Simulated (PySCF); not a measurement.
**B2F4H2S2 ((F2B-mu-SH)2): density, localisation and related maps**

```csv
atom,x (Å),y (Å),z (Å)
B,1.3186,-0.1818,0.3449
F,2.0445,-1.0178,-0.4167
F,1.9183,0.4205,1.3785
S,-0.3651,-1.0752,1.0155
B,-1.2391,0.5145,0.1201
F,-1.6167,1.3879,1.0621
F,-2.1521,0.1126,-0.7794
S,0.4157,1.2260,-0.7933
H,-0.5065,-1.9143,-0.0332
H,0.3070,0.4507,-1.8940
```

Geometry: PBE0-D3(BJ)/def2-SVP.

Method: PySCF, CAM-B3LYP/def2-SVPD, SCF density, gas phase.

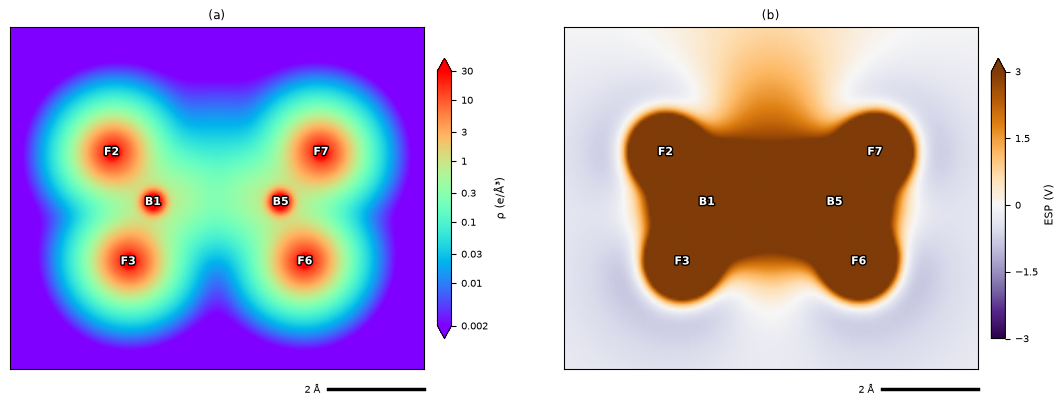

Figure 1. (a) total electron density; (b) electrostatic potential on the plane of atoms F2, B1 and F3.

What do the fields say about this system?

Answer.
- The plane passes through B and F nuclei.
- B–F (1.34 Å): the density is about 2.1 e/Å³ at the midpoint.
- In this plane, outside the dense part of the molecule, the potential is most negative (−0.8 V) near F3 and F6.

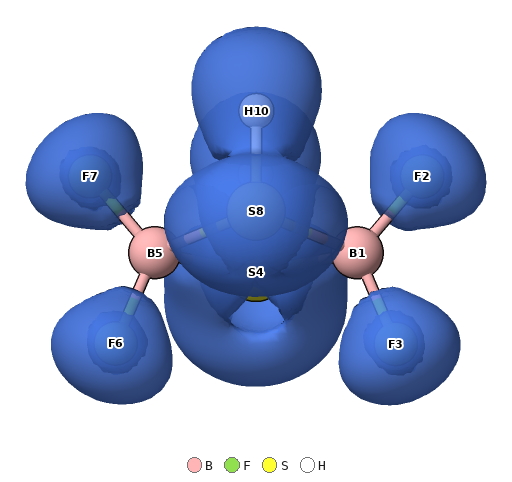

Figure 2. Isosurface of the electron localisation function at 0.75 (blue), seen from one side. Only the valence region is drawn (cores and ρ < 0.01 e/Å³ removed).

Identify the bonds, lone pairs and shells in this picture.

Answer. The surface consists of four regions on F in which the atom's valence shell and bonds are merged and two joined regions spread over several atoms (H, S), in which their bonds and any lone pairs are merged. Along the contacts the grid gives the following. B–F (1.34 Å): the ELF peaks at about 0.85 between the atoms: a shared but strongly polarised pair. B–S (2.02 Å): the ELF peaks at about 0.95 between the atoms: a shared electron pair.

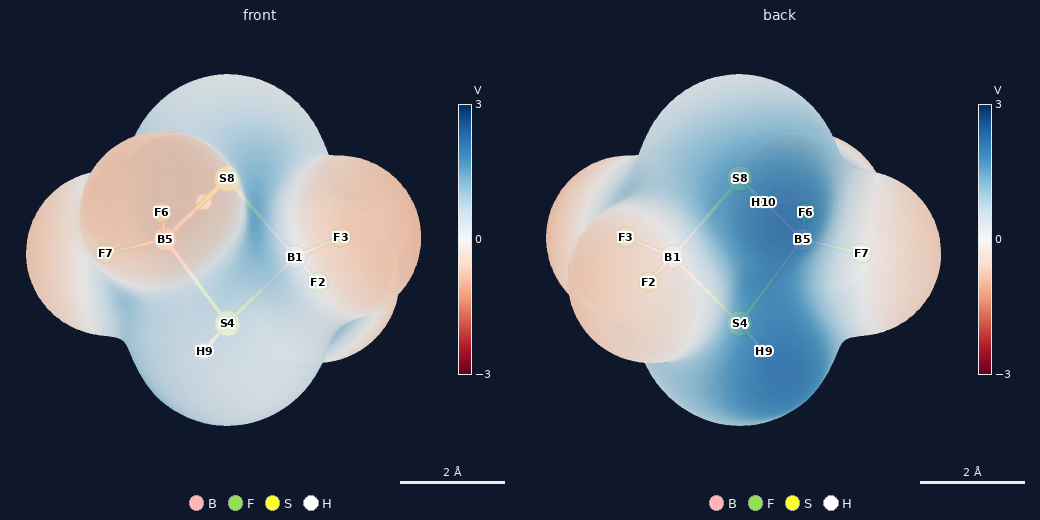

Figure 3. The molecular electrostatic potential painted on the density surface at 0.002 e/bohr³, seen from the front and from behind; red is negative and blue positive.

Which sites attract a positive test charge, and which a negative one?

Answer. A positive charge is drawn to the negative regions and a negative charge to the positive ones. The most negative region (about −0.8 V) lies over F3 and F6, the most positive (about +2.2 V) over H9 and H10.

What dipole moment does the calculation give?

Answer. Its dipole moment is 2.28 D.

The TDDFT CAM-B3LYP/def2-SVPD run behind this (10 atoms in its input) needed 88 s (wall time) on one thread of Arm Neoverse V1, with a peak memory of 1.1 GiB. The host was shared with other jobs.
